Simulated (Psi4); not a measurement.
## Run report: SiNH$_{2}$F$_{2}$, property calculation

SiNH$_{2}$F$_{2}$, multiplicity 2, SMILES [NH][SiH](F)F, computed with SCAN/cc-pVDZ, UKS (Psi4 1.11).

The geometry comes from this level: PBE0-D4/def2-TZVP.

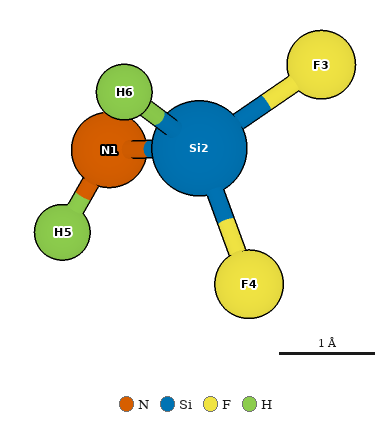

Figure 1. The structure as given in the input (ball-and-stick view, seen at an oblique angle; atoms are numbered from 1 in the order of the input).

## The input (input.in)
```
memory 1600 MB

molecule system {
  0 2
  N     -0.04799904     1.89293866    -1.70774550
  Si     0.35526851    -0.46279393     0.51589523
  F      2.98331063    -1.77898817    -0.00888171
  F     -1.71700516    -2.62709726     0.39192920
  H     -1.84777420     2.18584621    -2.33664635
  H      0.35375673     0.66915202     3.05814379
  units bohr
  symmetry c1
}

set basis cc-pVDZ
set reference uks
set puream true
set scf_type pk
set dft_radial_points 99
set dft_spherical_points 590
set d_convergence 1e-05
set e_convergence 1e-05
set maxiter 100

result, w = energy('scan', return_wfn=True)
oeprop(w, 'DIPOLE', 'QUADRUPOLE', 'MULLIKEN_CHARGES', 'LOWDIN_CHARGES')
```

Hardware: 1 thread of AMD EPYC (Zen 5), 16 GiB of memory available, shared host.

Launched with:
```bash
psi4 input.in input.out -n 1
```

## The program's output
```
Psi4 1.11 release

   => Loading Basis Set <=

    Name: CC-PVDZ
    Role: ORBITAL
    Keyword: BASIS

         ---------------------------------------------------------
                                   SCF
                              UKS Reference
                        1 Threads,   1525 MiB Core
         ---------------------------------------------------------

  ==> Geometry <==

    Molecular point group: c1
    Full point group: C1

    Geometry (in Bohr), charge = 0, multiplicity = 2:

       Center              X                  Y                   Z               Mass
    ------------   -----------------  -----------------  -----------------  -----------------
         N           -0.436074501186     2.713402430004    -1.689742748320    14.003074004430
         SI          -0.032806951186     0.357669840004     0.533897981680    27.976926534650
         F            2.595235168814    -0.958524399996     0.009121041680    18.998403162730
         F           -2.105080621186    -1.806633489996     0.409931951680    18.998403162730
         H           -2.235849661186     3.006309980004    -2.318643598320     1.007825032230
         H           -0.034318731186     1.489615790004     3.076146541680     1.007825032230

  Running in c1 symmetry.

  Rotational constants: A =      0.23946  B =      0.22821  C =      0.13326 [cm^-1]
  Rotational constants: A =   7178.93791  B =   6841.48720  C =   3994.93146 [MHz]
  Nuclear repulsion =  175.745953263484182

  Charge       = 0
  Multiplicity = 2
  Electrons    = 41
  Nalpha       = 21
  Nbeta        = 20

  ==> Algorithm <==

  SCF Algorithm Type is PK.
  DIIS enabled.
  MOM disabled.
  Fractional occupation disabled.
  Guess Type is SAD.
  Energy threshold   = 1.00e-05
  Density threshold  = 1.00e-05
  Integral threshold = 1.00e-12

  ==> Primary Basis <==

  Basis Set: CC-PVDZ
    Blend: CC-PVDZ
    Number of shells: 32
    Number of basis functions: 70
    Number of Cartesian functions: 74
    Spherical Harmonics?: true
    Max angular momentum: 2

  ==> DFT Potential <==

   => LibXC <=

    Version 7.1.2

   => Composite Functional: SCAN <=

    Deriv               =              1
    GGA                 =           TRUE
    Meta                =           TRUE

    Exchange Hybrid     =          FALSE
    MP2 Hybrid          =          FALSE

   => Exchange Functionals <=

    1.0000   XC_MGGA_X_SCAN

   => Correlation Functionals <=

    1.0000   XC_MGGA_C_SCAN

   => LibXC Density Thresholds  <==

    XC_MGGA_C_SCAN:  1.00E-15
    XC_MGGA_X_SCAN:  1.00E-15

   => Molecular Quadrature <=

    Radial Scheme          =       TREUTLER
    Pruning Scheme         =           NONE
    Nuclear Scheme         =       TREUTLER

    Blocking Scheme        =         OCTREE
    BS radius alpha        =              1
    Pruning alpha          =              1
    Radial Points          =             99
    Spherical Points       =            590
    Total Points           =         335465
    Total Blocks           =           2488
    Max Points             =            256
    Max Functions          =             70
    Weights Tolerance      =       1.00E-15

  ==> Integral Setup <==

  Using in-core PK algorithm.
   Calculation information:
      Number of atoms:                   6
      Number of AO shells:              32
      Number of primitives:            126
      Number of atomic orbitals:        74
      Number of basis functions:        70

      Integral cutoff                 1.00e-12
      Number of threads:                 1

  Performing in-core PK
  Using 6177710 doubles for integral storage.
  We computed 136973 shell quartets total.
  Whereas there are 139656 unique shell quartets.

  ==> DiskJK: Disk-Based J/K Matrices <==

    J tasked:                  Yes
    K tasked:                   No
    wK tasked:                  No
    Memory [MiB]:              183
    Schwarz Cutoff:          1E-12

  Cached 50.0% of DFT collocation blocks in 0.675 [GiB].

  Minimum eigenvalue in the overlap matrix is 2.0103479465E-02.
  Reciprocal condition number of the overlap matrix is 5.2824384150E-03.
    Using symmetric orthogonalization.

  ==> Pre-Iterations <==

  SCF Guess: Superposition of Atomic Densities via on-the-fly atomic UHF (no occupation information).

   -------------------------
    Irrep   Nso     Nmo
   -------------------------
     A         70      70
   -------------------------
    Total      70      70
   -------------------------

  ==> Iterations <==

                        Total Energy        Delta E     RMS |[F,P]|

   @UKS iter SAD:  -544.59241918439693   -5.44592e+02   0.00000e+00
   @UKS iter   1:  -544.95682171478893   -3.64403e-01   9.54708e-03 DIIS/ADIIS
   @UKS iter   2:  -544.73048091637816    2.26341e-01   1.37114e-02 DIIS/ADIIS
   @UKS iter   3:  -545.13542562147416   -4.04945e-01   9.16386e-04 DIIS/ADIIS
   @UKS iter   4:  -545.13726753529056   -1.84191e-03   5.33057e-04 DIIS/ADIIS
   @UKS iter   5:  -545.13773344400340   -4.65909e-04   2.61347e-04 DIIS/ADIIS
   @UKS iter   6:  -545.13785565416947   -1.22210e-04   3.72559e-05 DIIS
   @UKS iter   7:  -545.13786127265121   -5.61848e-06   1.24197e-05 DIIS
   @UKS iter   8:  -545.13786222727015   -9.54619e-07   7.67314e-06 DIIS
  Energy and wave function converged.

  ==> Post-Iterations <==

   Electrons on quadrature grid:
      Nalpha   =   20.9999998668 ; deviation = -1.332e-07
      Nbeta    =   19.9999998751 ; deviation = -1.249e-07
      Ntotal   =   40.9999997418 ; deviation = -2.582e-07

   @Spin Contamination Metric:   4.377342627E-03
   @S^2 Expected:                7.500000000E-01
   @S^2 Observed:                7.543773426E-01
   @S   Expected:                5.000000000E-01
   @S   Observed:                5.000000000E-01

    Orbital Energies [Eh]
    ---------------------

    Alpha Occupied:

       1A    -65.957382     2A    -24.507270     3A    -24.506278
       4A    -14.216009     5A     -5.300197     6A     -3.646081
       7A     -3.643866     8A     -3.641163     9A     -1.178666
      10A     -1.159366    11A     -0.837441    12A     -0.539268
      13A     -0.465462    14A     -0.451090    15A     -0.443815
      16A     -0.406450    17A     -0.392289    18A     -0.380693
      19A     -0.355808    20A     -0.313732    21A     -0.289217

    Alpha Virtual:

      22A      0.042001    23A      0.044386    24A      0.059534
      25A      0.117471    26A      0.133693    27A      0.261105
      28A      0.314538    29A      0.331427    30A      0.347440
      31A      0.383766    32A      0.424531    33A      0.456782
      34A      0.575874    35A      0.674538    36A      0.721113
      37A      0.746617    38A      0.785815    39A      0.879349
      40A      0.931627    41A      1.137331    42A      1.182717
      43A      1.202402    44A      1.218639    45A      1.245444
      46A      1.304562    47A      1.317945    48A      1.342608
      49A      1.413176    50A      1.491987    51A      1.524476
      52A      1.887948    53A      1.929557    54A      1.989793
      55A      2.092270    56A      2.139677    57A      2.232826
      58A      2.295261    59A      2.364580    60A      2.876385
      61A      3.531871    62A      3.547187    63A      3.560827
      64A      3.561672    65A      3.572446    66A      3.643071
      67A      3.680817    68A      3.742830    69A      3.880452
      70A      3.883281

    Beta Occupied:

       1A    -65.957495     2A    -24.507221     3A    -24.506064
       4A    -14.194781     5A     -5.300388     6A     -3.646275
       7A     -3.644157     8A     -3.641486     9A     -1.178297
      10A     -1.159016    11A     -0.772277    12A     -0.535384
      13A     -0.461475    14A     -0.447119    15A     -0.439161
      16A     -0.402145    17A     -0.390810    18A     -0.379802
      19A     -0.345548    20A     -0.269572

    Beta Virtual:

      21A     -0.174983    22A      0.042870    23A      0.056740
      24A      0.068724    25A      0.131475    26A      0.142471
      27A      0.266567    28A      0.319714    29A      0.333827
      30A      0.349119    31A      0.384609    32A      0.433383
      33A      0.462327    34A      0.577208    35A      0.680047
      36A      0.733450    37A      0.789480    38A      0.838967
      39A      0.883885    40A      0.937169    41A      1.150916
      42A      1.184863    43A      1.211575    44A      1.222084
      45A      1.253526    46A      1.311550    47A      1.326174
      48A      1.349329    49A      1.416551    50A      1.496501
      51A      1.540543    52A      1.916054    53A      1.955772
      54A      1.996547    55A      2.118388    56A      2.167826
      57A      2.253123    58A      2.294647    59A      2.378390
      60A      2.864865    61A      3.532455    62A      3.547530
      63A      3.561011    64A      3.561809    65A      3.572655
      66A      3.644133    67A      3.681428    68A      3.743470
      69A      3.880915    70A      3.884360

    Final Occupation by Irrep:
              A
    DOCC [    20 ]
    SOCC [     1 ]
    NA   [    21 ]
    NB   [    20 ]

  @UKS Final Energy:  -545.13786222727015

   => Energetics <=

    Nuclear Repulsion Energy =            175.7459532634841821
    One-Electron Energy =               -1105.1569306586020502
    Two-Electron Energy =                 433.8624754858732331
    DFT Exchange-Correlation Energy =     -49.5893603180254772
    Empirical Dispersion Energy =           0.0000000000000000
    VV10 Nonlocal Energy =                  0.0000000000000000
    Total Energy =                       -545.1378622272701477

  UHF NO Occupations:
  HONO-2 :   19  A 1.9997231
  HONO-1 :   20  A 1.9984658
  HONO-0 :   21  A 1.0000000
  LUNO+0 :   22  A 0.0015342
  LUNO+1 :   23  A 0.0002769
  LUNO+2 :   24  A 0.0002303
  LUNO+3 :   25  A 0.0001428

Computation Completed

Properties will be evaluated at   0.000000,   0.000000,   0.000000 [a0]

Properties computed using the SCF density matrix

 Multipole Moments:

 ------------------------------------------------------------------------------------
     Multipole            Electronic (a.u.)      Nuclear  (a.u.)        Total (a.u.)
 ------------------------------------------------------------------------------------

 L = 1.  Multiply by 2.5417464519 to convert [e a0] to [Debye]
 Dipole X            :          0.7665576           -1.3705963           -0.6040387
 Dipole Y            :         -3.1991024            3.6106995            0.4115971
 Dipole Z            :         -0.0905796            0.1753524            0.0847728
 Magnitude           :                                                    0.7358406

 ------------------------------------------------------------------------------------

	total time  =         15 seconds =       0.25 minutes

Properties will be evaluated at   0.000000,   0.000000,   0.000000 [a0]
OEProp: No title given, name of density matrix used for the following properties is 'SCF alpha density'

 Multipole Moments:

 ------------------------------------------------------------------------------------
     Multipole            Electronic (a.u.)      Nuclear  (a.u.)        Total (a.u.)
 ------------------------------------------------------------------------------------

 L = 1.  Multiply by 2.5417464519 to convert [e a0] to [Debye]
 Dipole X            :          0.7665576           -1.3705963           -0.6040387
 Dipole Y            :         -3.1991024            3.6106995            0.4115971
 Dipole Z            :         -0.0905796            0.1753524            0.0847728
 Magnitude           :                                                    0.7358406

 L = 2.  Multiply by 1.3450342976 to convert [e a0^2] to [Debye ang]
 Quadrupole XX       :       -128.5657945          106.8458864          -21.7199081
 Quadrupole XY       :          1.1831761           -3.3801587           -2.1969826
 Quadrupole XZ       :         -0.8237446            2.4379102            1.6141656
 Quadrupole YY       :       -124.5740426          102.2299545          -22.3440882
 Quadrupole YZ       :         38.9776138          -38.5535764            0.4240374
 Quadrupole ZZ       :        -60.4460864           40.3292049          -20.1168815
 Traceless XX        :        -24.0371533           23.7108712           -0.3262822
 Traceless YY        :        -20.0454014           19.0949392           -0.9504623
 Traceless ZZ        :         44.0825548          -42.8058104            1.2767444

 ------------------------------------------------------------------------------------
  Mulliken Charges: (a.u.)
   Center  Symbol    Alpha    Beta     Spin     Total
       1     N     4.12720  3.13124  0.99596 -0.25844
       2    SI     6.59043  6.59401 -0.00358  0.81556
       3     F     4.64825  4.64302  0.00523 -0.29128
       4     F     4.65088  4.64917  0.00171 -0.30005
       5     H     0.41478  0.44908 -0.03430  0.13615
       6     H     0.56845  0.53348  0.03497 -0.10194

   Total alpha = 21.00000, Total beta = 20.00000, Total charge = -0.00000

  Lowdin Charges: (a.u.)
   Center  Symbol    Alpha    Beta     Spin     Total
       1     N     3.99344  3.07705  0.91639 -0.07049
       2    SI     6.87514  6.82748  0.04766  0.29738
       3     F     4.54929  4.54346  0.00584 -0.09275
       4     F     4.55248  4.55104  0.00144 -0.10352
       5     H     0.47779  0.47381  0.00399  0.04840
       6     H     0.55186  0.52717  0.02469 -0.07902

  Total alpha = 21.00000, Total beta = 20.00000, Total charge = -0.00000

    Psi4 run time: 0:00:15.40
```

## Summary

```json
{"quantity": "outcome", "value": "converged"}
{"quantity": "total energy", "value": "−545.137862 hartree"}
{"quantity": "basis functions", "value": "70"}
{"quantity": "⟨S²⟩", "value": "0.754"}
{"quantity": "dipole moment", "value": "1.87 D"}
{"quantity": "wall time", "value": "16 s"}
{"quantity": "peak memory", "value": "1.1 GiB"}
```
